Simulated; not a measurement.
# A thicker film of CaF2 (110) from two thinner ones

In a field along its normal an insulating film takes a dipole p. Written as a length, p/(ε₀AE), it should grow by 1 − 1/ε for each ångström added.

Set-up. Plane waves with PAW datasets (the program's set soft_2), PBE; fluorite films relaxed at a bulk in-plane lattice constant near the measured one, then held in weak fields of both signs with a dipole correction (A is the cell's area, E the outer field).

```
    run  distance between the outer atoms (Å)  p/(ε₀AE) (Å)
4 units                                 5.918         4.625
6 units                                 9.840         6.832
9 units                                15.730             ?
```

Q: Estimate the withheld value from the rows shown.

Two rows fix a line: slope = (6.832 − 4.625) / (9.840 − 5.918) = 0.5627, intercept 1.2950. That slope means ε = 1/(1 − 0.5627) = 2.29. At 15.730 it gives 0.5627 × 15.730 + 1.2950 = 10.146 Å, beyond the rows fitted. Rounding of the rows alone allows about ±0.003 Å there; two rows can't show whether the line holds.

The run itself gives 10.131 Å: a miss of −0.015 Å, or 0.1 % of the value. The length is met to within 1 %, though ε is more sensitive than the length: the two thickest films give ε = 2.27.

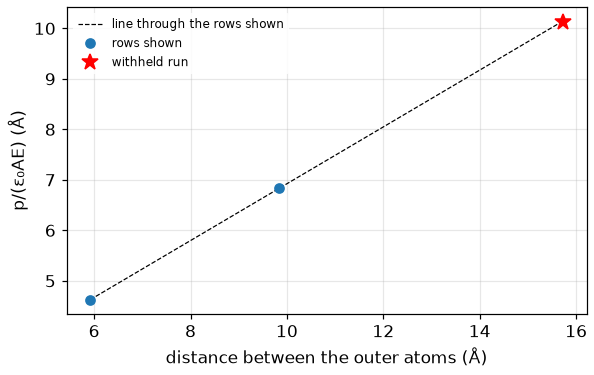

The fit and the withheld run.

**Limits.** This is the electronic response alone. A unit is one step of the cut along the normal (a plane, a pair of planes or a cell), and the layers relax along it, away from their bulk spacing where the functional's lattice constant differs from the one held.

Wall times in the study that this comes from, which may hold more runs than are used here (CaF2), all on 4 threads of Arm Neoverse V1, shared host:

| run | level | atoms | k-mesh | cutoff | runs | wall time |
| --- | --- | --- | --- | --- | --- | --- |
| relaxation of atoms | PBE | 12 | 8×6×1 | 420 eV | 3 | 57 s to 1.8 min each |
| SCF | PBE | 12 | 8×6×1 | 420 eV | 2 | 23 to 24 s each |
| relaxation of atoms | PBE | 18 | 8×6×1 | 420 eV | 1 | 3.7 min |
| SCF | PBE | 18 | 8×6×1 | 420 eV | 2 | 48 s each |
| relaxation of atoms and DOS | PBE | 27 | 8×6×1 | 420 eV | 1 | 9.5 min |
| SCF | PBE | 27 | 8×6×1 | 420 eV | 2 | 1.9 min each |
| relaxation of atoms | PBE | 27 | 8×6×1 | 420 eV | 2 | 4.4 min each |
| SCF and bands | PBE | 3 | 10×10×10 | 420 eV | 1 | 1.1 s |
| align-bands (post-processing) | PBE | 27 | – | – | 2 | 0.08 to 0.09 s each |
| SCF | HSE06 | 3 | 6×6×6 | 420 eV | 1 | 5 s |

[Logs are printed without paths, hosts, clocks, repeated set-up lines and the standing remarks that a program may print on its own settings, such as how far it seeks lower states.]
